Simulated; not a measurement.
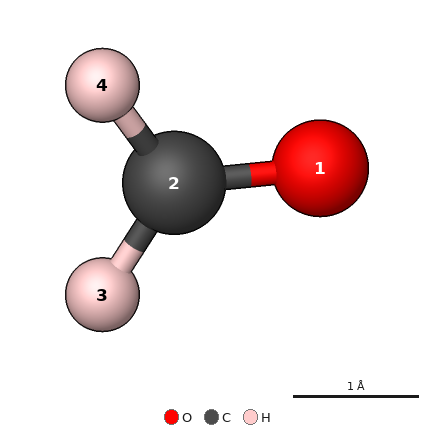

The atoms are numbered. Computed geometry: PBE0-D4/def2-TZVP optimisation.

Q: What is the geometry at C2?

A: C2 has 3 neighbours (O1 at 1.20, H3 at 1.11, H4 at 1.11 Å); the arrangement is trigonal planar.

Cost: the PBE0-D4/def2-TZVP relaxation behind this (4 atoms in its input) took 7.5 s (wall time) on 4 threads of AMD EPYC. The host was shared, and the program was a development build.
